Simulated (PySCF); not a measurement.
# C₂H₈GaNSi: NMR shifts at several levels of theory, part 2 of 2

PySCF 2.14.0. Atoms count from 0. Earlier steps stand in the parts before.

### Step 8. Shielding tensors: PBE0/aug-cc-pVDZ

What the job is given:

```
{"job": {"kind": "nmr", "xc": "PBE0", "basis": "aug-cc-pVDZ", "pop": true}, "charge": 0, "multiplicity": 1}
C      3.195090    -0.078099    -0.412325
C      2.000793    -0.600963    -0.100397
Ga     0.350689     0.383897    -0.408116
N     -1.233853    -0.411875     0.070829
Si    -2.847203     0.222618    -0.041772
H      4.137358    -0.613318    -0.240536
H      3.293903     0.918827    -0.859336
H      1.986838    -1.604825     0.344605
H      0.279634     1.814067    -1.032595
H     -1.151369    -1.342247     0.474333
H     -2.754753     1.584918    -0.646619
H     -3.515551     0.334262     1.295957
H     -3.739691    -0.625313    -0.897520
```

Method: GIAO PBE0/aug-cc-pVDZ NMR shielding, non-relativistic, gas phase.

Log:

```text
coarse grid: 49088 points
cycle   1  E = -2349.4920680537  dE = -3.012e-01  |g| = 5.389e-01  |ddm| = 9.665e+00
cycle   2  E = -2349.3949930327  dE =  9.708e-02  |g| = 8.223e-01  |ddm| = 3.431e+00
cycle   3  E = -2349.5571637729  dE = -1.622e-01  |g| = 1.225e-01  |ddm| = 1.801e+00
cycle   4  E = -2349.5609445569  dE = -3.781e-03  |g| = 2.955e-02  |ddm| = 3.704e-01
cycle   5  E = -2349.5611852617  dE = -2.407e-04  |g| = 6.510e-03  |ddm| = 1.103e-01
cycle   6  E = -2349.5611981835  dE = -1.292e-05  |g| = 9.680e-04  |ddm| = 2.471e-02
cycle   7  E = -2349.5611983207  dE = -1.372e-07  |g| = 7.394e-04  |ddm| = 4.056e-03
final grid: 101600 points
cycle   8  E = -2349.5611763172  dE =  2.839e-07  |g| = 1.301e-03  |ddm| = 1.100e-02
cycle   9  E = -2349.5611752491  dE =  1.068e-06  |g| = 2.373e-03  |ddm| = 6.283e-03
cycle  10  E = -2349.5611767783  dE = -1.529e-06  |g| = 2.568e-05  |ddm| = 4.001e-03
cycle  11  E = -2349.5611767785  dE = -1.746e-10  |g| = 6.880e-06  |ddm| = 1.030e-04
converged SCF energy = -2349.5611767785

GIAO shielding tensors (ppm)
atom      isotropic    diamagn.    paramagn.     s11        s22        s33       span
  0 C       53.939     207.675    -153.736    -65.099     55.394    171.521    236.619
  1 C       52.973     212.259    -159.286    -58.611     35.329    182.200    240.811
  2 Ga    1497.296    2636.628   -1139.332   1458.285   1500.201   1533.403     75.118
  3 N      211.367     299.883     -88.516    124.169    246.098    263.833    139.665
  4 Si     462.257     892.056    -429.799    423.899    427.901    534.971    111.072
  5 H       24.409      35.356     -10.947     21.356     23.925     27.945      6.588
  6 H       24.902      28.526      -3.624     20.862     24.066     29.779      8.917
  7 H       24.612      33.627      -9.015     21.326     24.153     28.357      7.031
  8 H       25.811      27.357      -1.545     20.283     21.228     35.924     15.641
  9 H       29.810      41.264     -11.455     22.657     28.320     38.451     15.794
 10 H       26.451      29.106      -2.655     22.908     25.796     30.648      7.740
 11 H       26.285      27.351      -1.065     22.634     24.302     31.920      9.285
 12 H       26.287      26.730      -0.444     22.649     24.291     31.921      9.272
```

Run time: 30 s. Hardware: 1 thread of Arm Neoverse V1, shared host; peak memory 0.97 GiB.

This run: δ C1 142.1, C0 141.2, Ga2 378, N3 58.5, H5 6.99, H7 6.78 ppm.

### Step 9. NMR shieldings: PBE0/pcSseg-0

The job, as its differences from that of step 8:

```diff
@@ -1,2 +1,2 @@
-{"job": {"kind": "nmr", "xc": "PBE0", "basis": "aug-cc-pVDZ", "pop": true}, "charge": 0, "multiplicity": 1}
+{"job": {"kind": "nmr", "xc": "PBE0", "basis": "pcSseg-0", "pop": true}, "charge": 0, "multiplicity": 1}
 C      3.195090    -0.078099    -0.412325
```

Level: GIAO PBE0/pcSseg-0 NMR shielding, non-relativistic, gas phase.

Log:

```text
coarse grid: 49088 points
cycle   1  E = -2346.6672457682  dE = -8.300e-01  |g| = 4.729e-01  |ddm| = 3.572e+00
cycle   2  E = -2346.5913396977  dE =  7.591e-02  |g| = 7.264e-01  |ddm| = 1.114e+00
cycle   3  E = -2346.7147730211  dE = -1.234e-01  |g| = 1.057e-01  |ddm| = 7.719e-01
cycle   4  E = -2346.7176123925  dE = -2.839e-03  |g| = 2.499e-02  |ddm| = 1.442e-01
cycle   5  E = -2346.7177836875  dE = -1.713e-04  |g| = 4.126e-03  |ddm| = 3.127e-02
cycle   6  E = -2346.7177888536  dE = -5.166e-06  |g| = 6.464e-04  |ddm| = 7.033e-03
final grid: 101600 points
cycle   7  E = -2346.7177948024  dE =  2.000e-09  |g| = 7.350e-04  |ddm| = 1.910e-03
cycle   8  E = -2346.7177945823  dE =  2.201e-07  |g| = 1.175e-03  |ddm| = 1.986e-03
cycle   9  E = -2346.7177949487  dE = -3.665e-07  |g| = 1.236e-04  |ddm| = 1.201e-03
cycle  10  E = -2346.7177949530  dE = -4.247e-09  |g| = 1.337e-05  |ddm| = 1.474e-04
cycle  11  E = -2346.7177949530  dE = -3.547e-11  |g| = 3.146e-06  |ddm| = 1.854e-05
converged SCF energy = -2346.7177949530

GIAO shielding tensors (ppm)
atom      isotropic    diamagn.    paramagn.     s11        s22        s33       span
  0 C       36.487     256.558    -220.071    -97.282     38.817    167.926    265.208
  1 C       41.447     263.268    -221.820    -80.162     21.281    183.224    263.386
  2 Ga    1479.484    2630.818   -1151.334   1453.631   1467.906   1516.916     63.285
  3 N      225.266     323.955     -98.689    129.503    270.160    276.135    146.632
  4 Si     433.134     877.657    -444.523    380.920    389.066    529.416    148.496
  5 H       25.803      27.709      -1.906     22.855     25.518     29.035      6.180
  6 H       26.156      30.549      -4.393     22.292     25.627     30.549      8.257
  7 H       26.180      32.025      -5.845     23.476     25.585     29.480      6.004
  8 H       26.690      30.557      -3.867     21.424     21.871     36.775     15.350
  9 H       32.125      32.734      -0.609     23.651     29.756     42.968     19.317
 10 H       27.668      28.669      -1.002     23.619     26.788     32.596      8.977
 11 H       27.529      27.935      -0.406     22.925     25.822     33.838     10.913
 12 H       27.522      27.873      -0.351     22.928     25.794     33.844     10.916
```

It took 8.1 s on 1 thread of Arm Neoverse V1, shared host; peak memory 0.47 GiB.

In short: δ C0 157.0, C1 152.1, Ga2 435, N3 40.8, H5 7.03, H6 6.68 ppm.

### Step 10. Nuclear shieldings: PBE0/pcSseg-2

The job, as its differences from that of step 9:

```diff
@@ -1,2 +1,2 @@
-{"job": {"kind": "nmr", "xc": "PBE0", "basis": "pcSseg-0", "pop": true}, "charge": 0, "multiplicity": 1}
+{"job": {"kind": "nmr", "xc": "PBE0", "basis": "pcSseg-2", "pop": true}, "charge": 0, "multiplicity": 1}
 C      3.195090    -0.078099    -0.412325
```

Level: GIAO PBE0/pcSseg-2 NMR shielding, non-relativistic, gas phase.

Log:

```text
coarse grid: 49088 points
cycle   1  E = -2349.5690432452  dE = -4.136e-01  |g| = 1.209e+00  |ddm| = 2.570e+00
cycle   2  E = -2349.3776477629  dE =  1.914e-01  |g| = 1.718e+00  |ddm| = 9.941e-01
cycle   3  E = -2349.6877365201  dE = -3.101e-01  |g| = 1.821e-01  |ddm| = 6.761e-01
cycle   4  E = -2349.6928710377  dE = -5.135e-03  |g| = 1.042e-01  |ddm| = 1.540e-01
cycle   5  E = -2349.6950064765  dE = -2.135e-03  |g| = 1.416e-02  |ddm| = 5.564e-02
cycle   6  E = -2349.6950362895  dE = -2.981e-05  |g| = 3.742e-03  |ddm| = 1.077e-02
cycle   7  E = -2349.6950398728  dE = -3.583e-06  |g| = 1.082e-03  |ddm| = 3.571e-03
final grid: 101600 points
cycle   8  E = -2349.6950324865  dE =  7.429e-08  |g| = 1.246e-03  |ddm| = 2.708e-03
cycle   9  E = -2349.6950321636  dE =  3.229e-07  |g| = 1.682e-03  |ddm| = 2.038e-03
cycle  10  E = -2349.6950328648  dE = -7.012e-07  |g| = 2.575e-04  |ddm| = 1.173e-03
cycle  11  E = -2349.6950328809  dE = -1.606e-08  |g| = 2.918e-05  |ddm| = 1.616e-04
cycle  12  E = -2349.6950328811  dE = -2.201e-10  |g| = 3.241e-06  |ddm| = 2.377e-05
converged SCF energy = -2349.6950328811

GIAO shielding tensors (ppm)
atom      isotropic    diamagn.    paramagn.     s11        s22        s33       span
  0 C       29.716     250.886    -221.170   -102.511     33.693    157.967    260.478
  1 C       29.928     249.985    -220.056    -92.657     11.252    171.190    263.848
  2 Ga    1295.311    2642.097   -1346.786   1239.720   1312.590   1333.623     93.903
  3 N      200.348     320.868    -120.520    111.906    234.596    254.542    142.635
  4 Si     391.802     876.525    -484.723    351.550    356.862    466.995    115.445
  5 H       24.398      27.463      -3.066     21.355     23.773     28.065      6.709
  6 H       24.796      30.806      -6.010     20.730     23.798     29.861      9.131
  7 H       24.506      30.883      -6.377     21.215     23.919     28.385      7.170
  8 H       25.955      30.221      -4.266     20.592     21.363     35.908     15.316
  9 H       29.477      33.916      -4.439     22.212     27.829     38.391     16.179
 10 H       26.352      28.730      -2.377     23.028     25.550     30.479      7.451
 11 H       26.265      27.867      -1.602     22.850     24.267     31.676      8.826
 12 H       26.265      27.625      -1.359     22.864     24.255     31.676      8.812
```

Wall time 66 s (1 thread of Arm Neoverse V1, shared host); peak memory 1.3 GiB.

Key values: δ C0 154.4, C1 154.2, Ga2 422, N3 61.3, H5 6.85, H7 6.74 ppm.

### Step 11. Run by run: NMR shifts

Shifts (ppm) of some atoms, chosen among heavy atoms and hydrogens apart, with basis size and wall time:

```csv
run,C0,C1,H8,H9,Ga2,N3,Si4,functions,time
PBE0/6-31G*,138.1,135.4,6.09,1.14,368,52.0,-23.2,108,12 s
PBE0/def2-SVP,142.3,140.2,5.41,1.61,355,59.9,-56.0,132,15 s
PBE0/def2-TZVP,149.7,149.0,5.49,1.45,407,62.7,-50.9,226,35 s
PBE0/cc-pVDZ,142.5,141.1,5.50,1.47,363,62.0,-45.3,127,15 s
PBE0/cc-pVTZ,148.9,147.5,5.38,1.62,391,60.0,-42.2,279,48 s
PBE0/aug-cc-pVDZ,141.2,142.1,5.58,1.59,378,58.5,-45.5,204,30 s
PBE0/pcSseg-0,157.0,152.1,6.14,0.71,435,40.8,-84.6,81,8.1 s
PBE0/pcSseg-2,154.4,154.2,5.29,1.77,422,61.3,-50.5,326,66 s
```

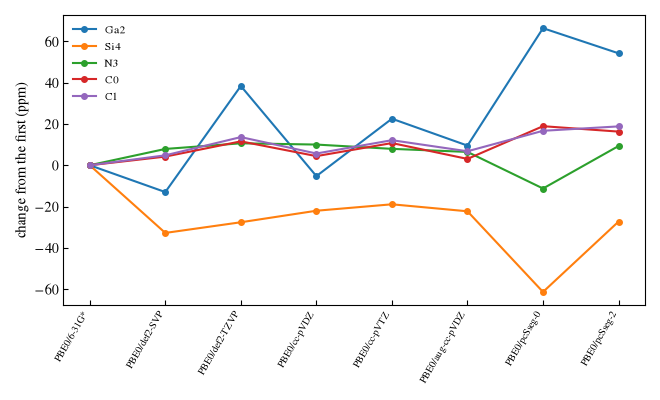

How five of the tabulated atoms move from run to run.

### Step 12. What came out

What follows sums up all 2 parts.

```
                                                            quantity                                   value
                                rotational constants (main isotopes)                   14.64, 1.01, 0.96 GHz
                                13C shifts against TMS (PBE0/6-31G*)                        138.1, 135.4 ppm
1H shifts against TMS (PBE0/6-31G*, means over atoms taken as alike)  6.42, 6.38, 6.34, 6.09, 5.14, 1.14 ppm
                             71Ga shifts against GaH4- (PBE0/6-31G*)                                 368 ppm
                                15N shifts against NH3 (PBE0/6-31G*)                                52.0 ppm
                               29Si shifts against TMS (PBE0/6-31G*)                               -23.2 ppm
                                           range of the shift of Ga2                          355 to 435 ppm
```

**Reading.** Single values in the summary come from the first sound run of each kind (PBE0/6-31G*), which need not be the best level. The start of the PBE0/def2-SVP relaxation was shaken at random by about 0.01 Å, so part of the energy gained, and of the first lengths quoted, undoes that. Relaxing lowered the energy by 0.193 eV in 10 steps; the close pair that moved most is C1–Ga2, from 2.024 to 1.946 Å. In ppm, Ga2 moves most: its shift spreads over 79 ppm, from 355 (PBE0/def2-SVP) to 435 (PBE0/pcSseg-0). Most of that comes from the computed reference, not from the atom's own shielding. Spin-orbit coupling is left out, which matters for shieldings and couplings at and beside the heavy atoms.
